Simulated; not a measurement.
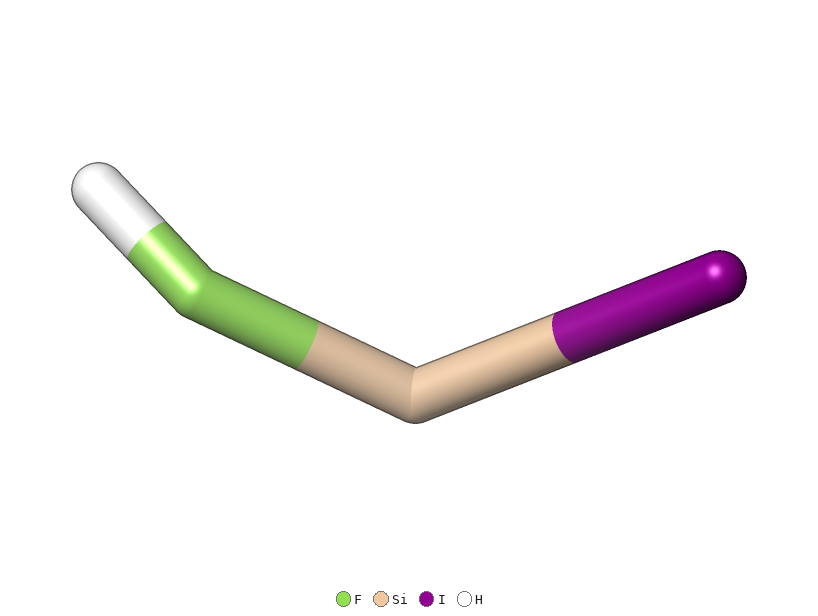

The picture shows the input geometry.

Input file:

```yaml
crystal:
  periodic: [false, false, false]
  atoms:
    - {symbol: F, position_ang: [-1.261258, -0.293642, 0.942699]}
    - {symbol: Si, position_ang: [-0.139988, 0.070974, -0.056712]}
    - {symbol: I, position_ang: [1.998255, -0.681624, 0.290879]}
    - {symbol: H, position_ang: [-1.721731, -0.065159, 1.693606]}
basis:
  gaussian: {orbitals: def2-SVP}
total_charge: 1
hamiltonian: {xc: pbe, dispersion: d4}
relax: {f_tol: 0.03, max_steps: 250}
```

Command:

```sh
dft run in.yaml --threads 2 --pin off --events-out ev --progress --plain --max-ram 4352MiB
```

What the program printed (its end):

```
718 factors; their error is unknown
mean field -18692.35015819 eV, -686.9311981835 hartree, gradient 8.4e-5 eV, S^2 0.000000; 1 other end points of the search recorded, 0 dependent functions left out
the calculation of the forces begins
reference -18692.35018479 eV, -686.9311991609 hartree; 24, 24 occupied and 39, 39 virtual orbitals, 718 factors
Total energy: -18692.43505495 eV, -686.9343180817 hartree
Atom 0 at    -1.102888    -0.347870     1.418049 Å, force    -0.006986     0.004682     0.002204 eV/Å
Atom 1 at    -0.030707     0.266369    -0.388423 Å, force    -0.005759    -0.003582     0.010967 eV/Å
Atom 2 at     2.019466    -0.761380     0.237392 Å, force    -0.000255     0.000568    -0.002631 eV/Å
Atom 3 at    -2.010593    -0.126570     1.603454 Å, force     0.012999    -0.001668    -0.010540 eV/Å
Dipole moment:    -1.284133     0.420534     0.033932 e Å
```

The calculation behind this (4 atoms in its input) needed 9.5 s on 2 threads of Arm Neoverse V1. The host was shared, so the time is rough. The program was a development build.
